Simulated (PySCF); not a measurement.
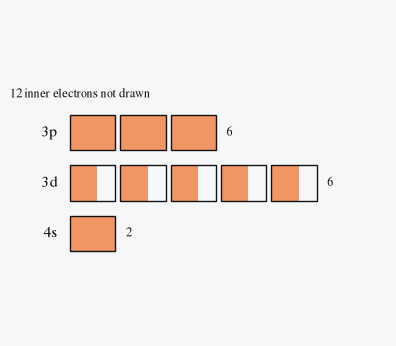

Fig. 1: The outer shells of the nominal configuration: a box for each of the 2l + 1 orbitals, shaded by the share of the shell that is filled, with the electron count at the right.

Run report: Fe, atomic calculation

System: Fe, configuration 1s2 2s2 2p6 3s2 3p6 3d6 4s2, multiplicity 5.
Method: unrestricted r2SCAN, aug-cc-pVTZ-DK, spin-free X2C-1e, Gaussian nucleus (PySCF).

## The input
```python
from pyscf import gto, scf, dft, mp, cc
import basis_set_exchange as bse
mol = gto.M(atom="Fe 0 0 0", charge=0, spin=4, symmetry="D2h",
            basis=gto.basis.parse(bse.get_basis("aug-cc-pVTZ-DK", elements=["Fe"], fmt="nwchem")),
            nucmod="G")
mf = dft.UKS(mol, xc="R2SCAN").sfx2c1e()
mf.irrep_nelec = {'Ag': (6, 4), 'B1g': (1, 1), 'B2g': (1, 0), 'B3g': (1, 0), 'B1u': (2, 2), 'B2u': (2, 2), 'B3u': (2, 2)}
mf.kernel()
```

The script is an equivalent of what the driver set up; the driver started from orbitals of its own, so the log can be shorter than this script's would be, and it computed the properties (radii, ⟨L²⟩, response) afterwards. It held the occupations shell by shell, which the script's counts by irreducible representation don't always enforce.

Hardware: 1 CPU thread, shared host.

## The program's output (extracts)
```
damping factor = 0
level_shift factor = 0
DIIS = <class 'pyscf.scf.diis.CDIIS'>
diis_start_cycle = 1
diis_space = 10
diis_damp = 0
SCF conv_tol = 1e-09
SCF conv_tol_grad = None
number electrons alpha = 15  beta = 11
XC functionals = R2SCAN
    J. W. Furness, A. D. Kaplan, J. Ning, J. P. Perdew, and J. Sun.,  J. Phys. Chem. Lett. 11, 8208-8215 (2020)
    J. W. Furness, A. D. Kaplan, J. Ning, J. P. Perdew, and J. Sun.,  J. Phys. Chem. Lett. 11, 9248-9248 (2020)
    J. W. Furness, A. D. Kaplan, J. Ning, J. P. Perdew, and J. Sun.,  J. Phys. Chem. Lett. 11, 8208-8215 (2020)
    J. W. Furness, A. D. Kaplan, J. Ning, J. P. Perdew, and J. Sun.,  J. Phys. Chem. Lett. 11, 9248-9248 (2020)
cycle= 1 E= -1272.57987007672  delta_E= -0.0158  |g|= 0.112  |ddm|= 0.695
cycle= 2 E= -1272.56673553624  delta_E= 0.0131  |g|= 0.263  |ddm|= 0.733
cycle= 3 E= -1272.58339254681  delta_E= -0.0167  |g|= 0.0188  |ddm|= 0.807
cycle= 4 E= -1272.58464382524  delta_E= -0.00125  |g|= 0.0428  |ddm|= 0.231
cycle= 5 E= -1272.58454082362  delta_E= 0.000103  |g|= 0.0421  |ddm|= 0.0167
cycle= 6 E= -1272.58634351717  delta_E= -0.0018  |g|= 0.0382  |ddm|= 0.299
cycle= 7 E= -1272.5870634502  delta_E= -0.00072  |g|= 0.0108  |ddm|= 0.145
cycle= 8 E= -1272.58670579118  delta_E= 0.000358  |g|= 0.0415  |ddm|= 0.133
cycle= 9 E= -1272.58713012662  delta_E= -0.000424  |g|= 0.0105  |ddm|= 0.0395
cycle= 10 E= -1272.58716263013  delta_E= -3.25e-05  |g|= 0.00171  |ddm|= 0.0247
cycle= 11 E= -1272.5871634665  delta_E= -8.36e-07  |g|= 0.00103  |ddm|= 0.00529
cycle= 12 E= -1272.58716377661  delta_E= -3.1e-07  |g|= 5.74e-05  |ddm|= 0.00215
cycle= 13 E= -1272.58716377762  delta_E= -1.02e-09  |g|= 1.21e-05  |ddm|= 0.000159
cycle= 14 E= -1272.58716377767  delta_E= -4.96e-11  |g|= 1.35e-06  |ddm|= 8.25e-05
converged SCF energy = -1272.58716377767  <S^2> = 6.0204189  2S+1 = 5.0081609
```

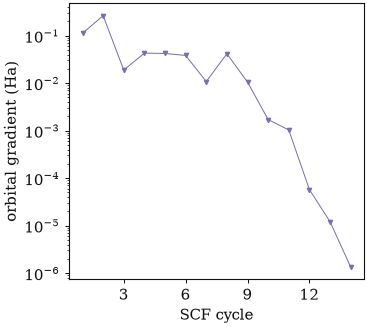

Fig. 2: Convergence: orbital gradient against the SCF cycle. The residual falls unevenly and jumps up by a factor of two or more 3 times on the way down. It goes from 0.11 to 1.4×10⁻⁶ in 14 steps.

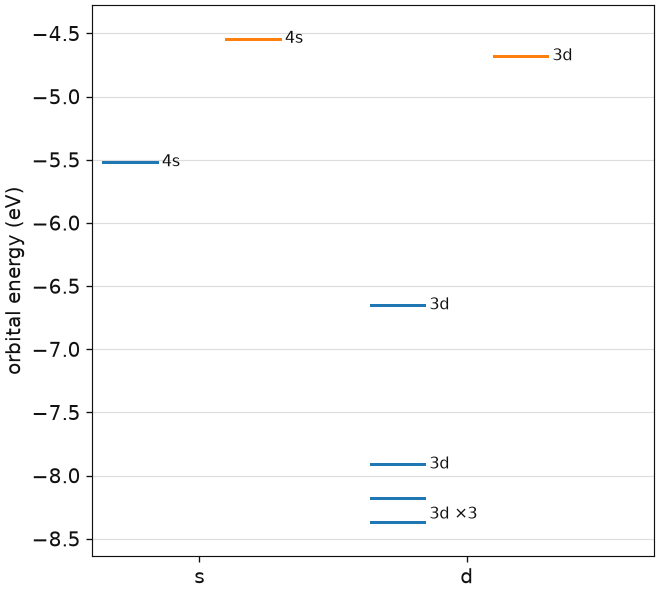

Fig. 3: Orbital energies of the mean field, from the top down to −8.37 eV, by angular momentum, α spin at the left of each column and β at the right; ×n counts the orbitals under one label. The highest filled orbital is 4s β at −4.54 eV, the lowest empty one d β at −3.42 eV.

## Key numbers

- outcome: converged
- total energy: −1272.5872 hartree
- ⟨S²⟩: 6.020
- ⟨L²⟩: 7.90
- SCF iterations: 14
- CPU time: 4.4 s (integrals apart)

## Remarks

⟨L²⟩ departs from that of the intended term, so the determinant mixes terms. Limits: populations left the configuration by 0.31 electrons.
